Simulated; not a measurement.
Input file:

```
crystal:
  lattice:
    - [2.130421, -6.47254, -0.683402]
    - [3.41298, 7.213026, 0.403225]
    - [-0.448283, 1.003783, 8.934708]
  atoms:
    - { symbol: Li, position: [0.6159397928, 0.004586151, 0.1472283314] }
    - { symbol: Li, position: [0.7245645747, 0.9434253319, 0.4514534018] }
    - { symbol: Al, position: [0.2790248505, 0.1296137099, 0.5489372169] }
    - { symbol: Al, position: [0.780484257, 0.6241238483, 0.5479967439] }
    - { symbol: Ca, position: [0.2129136552, 0.3852609733, 0.0115120252] }
    - { symbol: Ca, position: [0.3409754337, 0.8352322212, 0.7956434723] }
    - { symbol: Sc, position: [0.8446234123, 0.3028075568, 0.6135618433] }
    - { symbol: Sc, position: [0.9227844686, 0.8419378189, 0.2466318732] }
    - { symbol: Sc, position: [0.5918362692, 0.2912888024, 0.2918255249] }
    - { symbol: Sc, position: [0.6648474919, 0.4052384523, 0.8867292758] }
    - { symbol: Sc, position: [0.2346192792, 0.4487278306, 0.3666862925] }
    - { symbol: Sc, position: [0.9138399855, 0.9401102204, 0.7727777463] }
    - { symbol: Cu, position: [0.2121586694, 0.9755266778, 0.0253680151] }
    - { symbol: Cu, position: [0.0678467282, 0.6198212236, 0.1578520377] }
    - { symbol: Cu, position: [0.3654758474, 0.4714671519, 0.6793580814] }
    - { symbol: Cu, position: [0.2278496391, 0.7811369784, 0.4486293689] }
basis:
  ecutwfc: 420
kpoints:
  mp_grid: { grid: [6, 7, 4] }
hamiltonian:
  xc: pbe
scf:
  occupations: { method: gaussian, width: 0.1 }
  n_extra_bands: 8
output:
  forces: true
  stress: true
  eigenvalues: true
  populations: true
  dos:
    method: { smearing: { sigma: 0.1, scheme: gaussian } }
    projected: true
    de: 0.02
  write_density: true
  write_potential: true
  elf: true
  volumetric_format: npy
```

Command:

```sh
dft run input.yaml --threads 4 --pin off --max-ram 9216MiB --backend cpu --events-out ev --progress --plain --runs-dir out
```

Below, planes, directions and counts refer to the conventional cell (a = 5.60 Å, b = 6.85 Å, c = 9.00 Å, α = 77.30°, β = 85.17°, γ = 79.17°).

Space group P1; a generated structure, not necessarily the stable one; computed without spin polarisation.

Theory: DFT PBE, scalar-relativistic, plane waves, PAW.

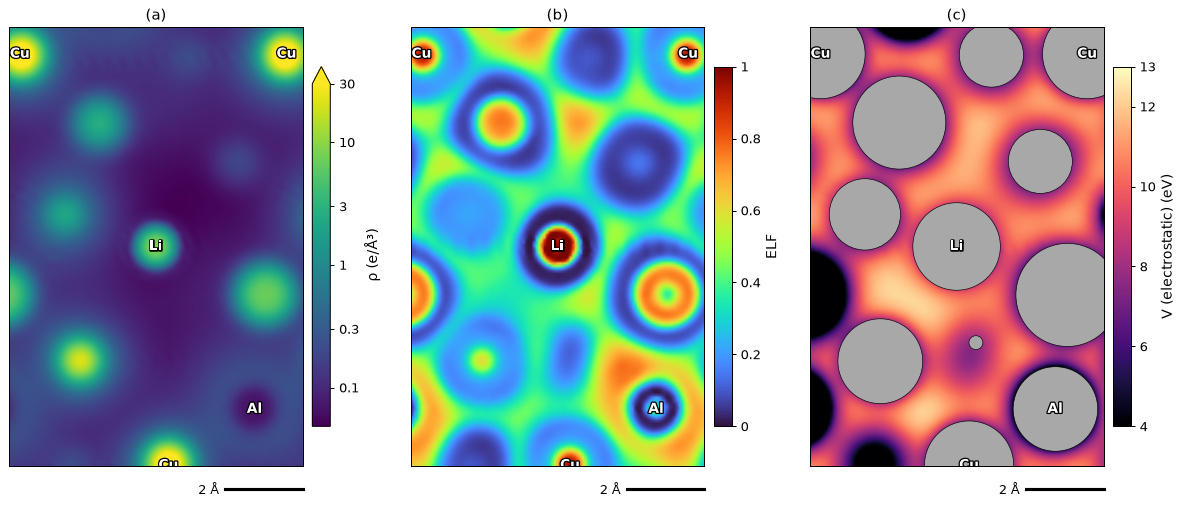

LiCaSc₃AlCu₂. (a) valence pseudo-density; (b) ELF; (c) electrostatic potential (local pseudopotential plus Hartree) felt by an electron on the (101̄) plane of the conventional cell. Grey discs cover the atomic cores in the potential map.

The density is the valence pseudo-density of a PAW calculation; it isn't the true density close to the nuclei.

> Interpret the plot.

The section cuts through Li, Al and Cu sites.
Atoms just off the plane (Sc, 0.3 Å away and Cu, 0.4 Å away) can leave unmarked features too.
Al–Cu (2.65 Å): the density is about 0.25 e/Å³ at the midpoint; the ELF peaks at about 0.65 between the atoms.
Between the atoms the lowest density in this plane is 0.05 e/Å³.
The ELF has a maximum of about 0.70 in the space between the atoms, on no atom or two-centre bond.
The features right at Li and Cu lie inside the PAW spheres, where the map follows smoothed inner orbitals and isn't to be read closely.
Outside the cores the potential energy rises away from the atoms and is highest about 1.7 Å from the nearest atoms; its zero is arbitrary.

> Does the calculation give a band gap?

It is metallic or semimetallic at this level of theory: no gap opens.

Time and hardware: the PBE single point behind this (16 atoms in its input) needed 2.2 min (wall time) on 4 threads of Arm Neoverse V2, with a peak memory of 2.2 GiB. The host was shared, and the program was a development build.
